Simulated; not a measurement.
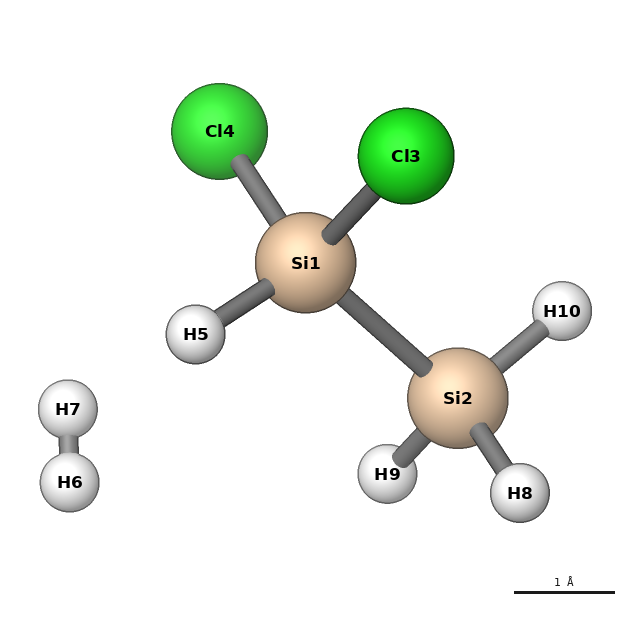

The computed structure is the end point of a PBE0-D4/def2-TZVP optimisation. No frequency run is at hand to confirm it as a minimum.

Give the bond lengths.

| bond | length (Å) |
| --- | --- |
| Si1–Si2 | 2.336 |
| Si1–Cl3 | 2.053 |
| Si1–Cl4 | 2.054 |
| Si1–H5 | 1.480 |
| Si2–H8 | 1.486 |
| Si2–H9 | 1.486 |
| Si2–H10 | 1.485 |
| H6–H7 | 0.747 |

Cost: the PBE0-D4/def2-TZVP run behind this (10 atoms in its input) took 3.7 min of wall time on 4 threads of Arm Neoverse N1. The host was shared with other jobs. The program was a development build.
